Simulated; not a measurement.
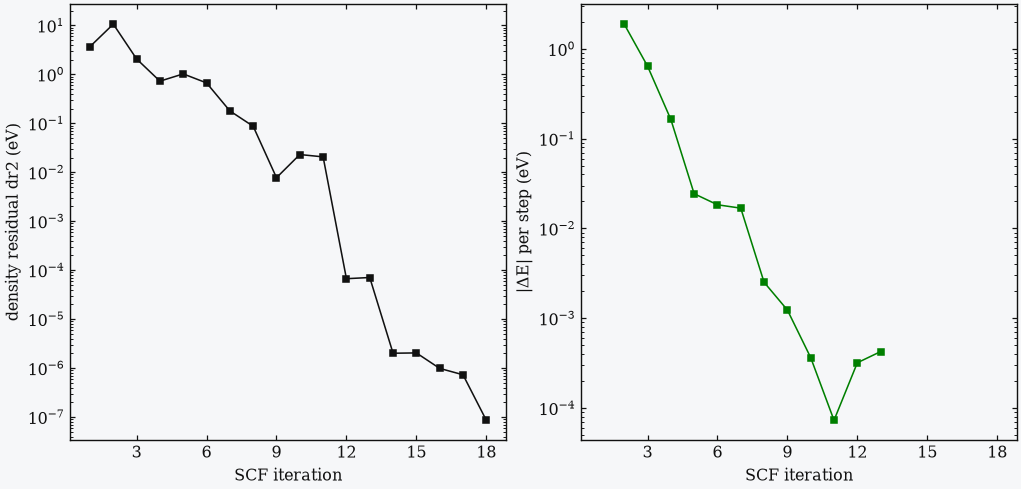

The plot shows the SCF iterations of a calculation: density residual dr2, step-to-step change of the Harris–Foulkes energy. Energy differences below 3 × 10⁻⁶ eV aren't drawn. The starting density is a sum of atomic densities corrected by a trained network.

Program: an electronic-structure code.

```
crystal:
  lattice:
    - [7.782821, 0.000000, 0.000000]
    - [0.000000, 7.782821, 0.000000]
    - [0.000000, 0.000000, 7.782821]
  atoms:
    - { symbol: Sr, position: [0.008869, 0.000093, 0.999767] }
    - { symbol: Sr, position: [0.003468, 0.998942, 0.499220] }
    - { symbol: Sr, position: [0.003310, 0.499544, 0.998620] }
    - { symbol: Sr, position: [0.953716, 0.498760, 0.498432] }
    - { symbol: Sr, position: [0.502483, 0.999720, 0.999393] }
    - { symbol: Sr, position: [0.515874, 0.999860, 0.499728] }
    - { symbol: Sr, position: [0.515898, 0.500121, 0.999405] }
    - { symbol: Sr, position: [0.601923, 0.499343, 0.498940] }
    - { symbol: Ti, position: [0.258514, 0.245294, 0.245009] }
    - { symbol: Ti, position: [0.256816, 0.247913, 0.752775] }
    - { symbol: Ti, position: [0.256876, 0.753121, 0.247625] }
    - { symbol: Ti, position: [0.254834, 0.757537, 0.757179] }
    - { symbol: Ti, position: [0.758117, 0.242604, 0.242205] }
    - { symbol: Ti, position: [0.757381, 0.242505, 0.757857] }
    - { symbol: Ti, position: [0.757440, 0.758193, 0.242105] }
    - { symbol: Ti, position: [0.756012, 0.757155, 0.756875] }
    - { symbol: O, position: [0.265719, 0.258411, 0.000682] }
    - { symbol: O, position: [0.203007, 0.274544, 0.500821] }
    - { symbol: O, position: [0.264045, 0.742189, 0.000080] }
    - { symbol: O, position: [0.203935, 0.724150, 0.500571] }
    - { symbol: O, position: [0.722416, 0.245399, 0.999905] }
    - { symbol: O, position: [0.770319, 0.236958, 0.500028] }
    - { symbol: O, position: [0.723348, 0.754175, 0.999419] }
    - { symbol: O, position: [0.769078, 0.762964, 0.499643] }
    - { symbol: O, position: [0.995691, 0.225528, 0.224956] }
    - { symbol: O, position: [0.995343, 0.227315, 0.776105] }
    - { symbol: O, position: [0.995362, 0.776309, 0.226761] }
    - { symbol: O, position: [0.995021, 0.774225, 0.774029] }
    - { symbol: O, position: [0.495895, 0.269360, 0.269142] }
    - { symbol: O, position: [0.495077, 0.268471, 0.730190] }
    - { symbol: O, position: [0.495069, 0.730742, 0.268328] }
    - { symbol: O, position: [0.492801, 0.730096, 0.729549] }
    - { symbol: O, position: [0.265525, 0.001058, 0.258334] }
    - { symbol: O, position: [0.263830, 0.000433, 0.741505] }
    - { symbol: O, position: [0.203283, 0.501142, 0.273976] }
    - { symbol: O, position: [0.204277, 0.500899, 0.724149] }
    - { symbol: O, position: [0.722608, 0.000285, 0.244926] }
    - { symbol: O, position: [0.723562, 0.999808, 0.753870] }
    - { symbol: O, position: [0.770243, 0.500409, 0.236633] }
    - { symbol: O, position: [0.768976, 0.499978, 0.762570] }
    - { symbol: Si, position: [0.279978, 0.501160, 0.500889] }
  symmetry: { detect: false }
kpoints:
  mp_grid: { grid: [1, 1, 1], shift: [0.25, 0.25, 0.25] }
hamiltonian:
  xc: r2scan
scf:
  occupations: { method: fermi_dirac, width: 0.01 }
output:
  forces: true
  eigenvalues: true
  populations: true
  eigenstates: { kpoints: [[0.25, 0.25, 0.25]], e_range: [-6.0, 6.0], localisation: true }
```

Launched with:
```bash
dft run in.yaml --threads 8 --pin off --max-ram 13300MiB --runs-dir r --events-out ev --progress --plain
```

Was self-consistency reached?

Answer. The run converged; it took 18 iterations. The residual falls unevenly and jumps up by a factor of two or more twice on the way down.

Is anything amiss with this input?

Answer. Nothing shows: the run converged and the program gave no warning.

Timing: the r2SCAN single point behind this (41 atoms in its input) took 26 s on 8 threads of AMD EPYC 7R43. The host was shared, and the program was a development build.
